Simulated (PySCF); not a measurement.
# C₄H₁₁Si (SMILES CCC[SiH-]C) (charge −1): what the fields show

```xyz
16

C     2.2548   -0.7138    0.0098
C     0.9271   -0.0838    0.5167
C     0.2730    0.6609   -0.6505
Si   -1.5066    1.4537   -0.7047
C    -2.4725   -0.2751   -0.7335
H     2.5081   -1.6427    0.6727
H     2.1123   -1.2930   -0.9547
H     3.1065    0.0715   -0.0737
H     0.3175   -0.9781    0.8653
H     1.1379    0.5698    1.4454
H     0.4679   -0.0301   -1.4817
H     0.9532    1.5011   -0.8372
H    -1.2641    1.9868    0.6979
H    -2.3197   -0.8720    0.1658
H    -2.0560   -1.0735   -1.4933
H    -3.6555   -0.2156   -1.1088
```

Geometry: GFN2-xTB, normal-mode sample at 600 K.

Method: PBE0/def2-SVPD, SCF density, gas phase in PySCF.

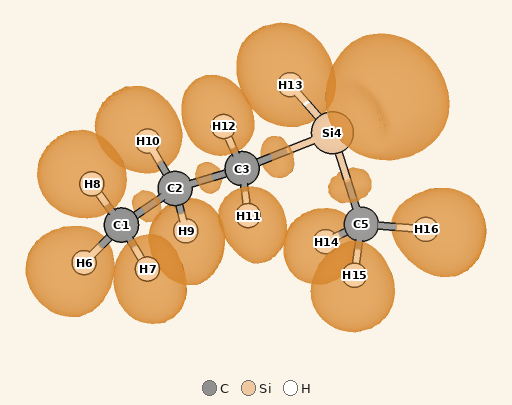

Figure 1. Isosurface of the electron localisation function at 0.9 (orange), seen at a tilt. Only the valence region is drawn (cores and ρ < 0.01 e/Å³ removed).

### What do the ELF domains correspond to?

The surface consists of two regions between bonded C–C atoms (shared pairs), two regions between bonded C–Si atoms (shared pairs), eleven regions around hydrogen nuclei and one lobe on Si, pointing away from the bonds (lone pairs). Profiles from the grid: C–C (1.53 Å): the ELF peaks at about 0.95 between the atoms: a covalent bond. C–Si (1.95 Å): the ELF peaks at about 0.95 between the atoms; a covalent bond.

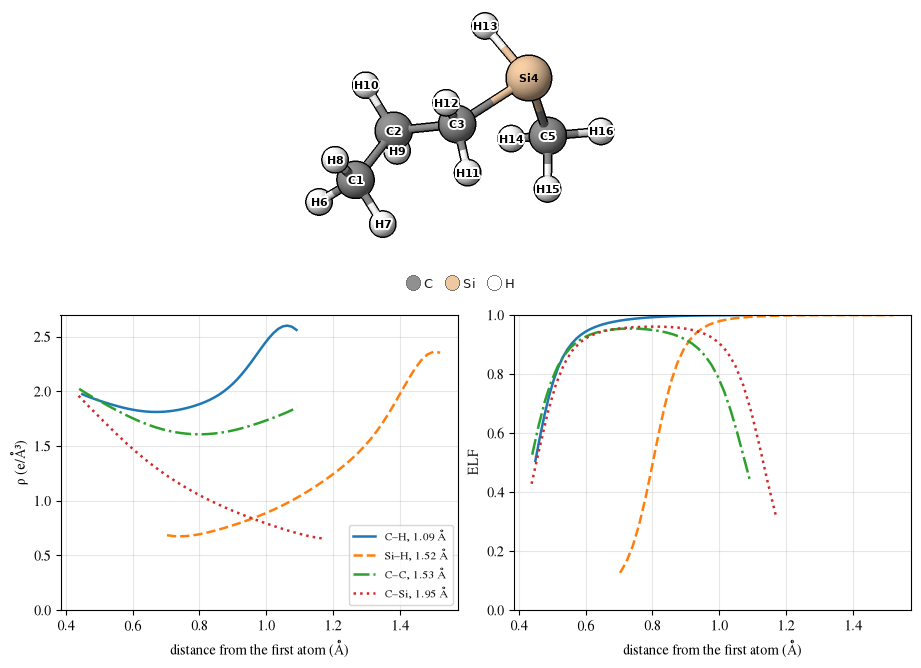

Figure 2. Electron density and electron localisation function along straight lines between neighbouring atoms. The curves leave out the atomic cores. The structure is drawn too.

### What can be read from the curves?

C–H (1.09 Å): ρ is about 1.9 e/Å³ halfway; the ELF climbs to about 1 towards the hydrogen, as it does in any bond to H (an ordinary covalent bond to hydrogen).
Si–H (1.52 Å): ρ is about 0.68 e/Å³ halfway; the ELF climbs to about 1 towards the hydrogen.
C–C (1.53 Å): ρ at the midpoint is about 1.6 e/Å³; the ELF peaks at about 0.95 between the atoms, as expected for a covalent bond.
C–Si (1.95 Å): ρ is about 0.82 e/Å³ halfway; the ELF peaks at about 0.95 between the atoms: a shared electron pair.

Run time: the TDDFT PBE0/def2-SVPD run behind this (16 atoms in its input) took 39 s (wall time) on one thread (processor not recorded).
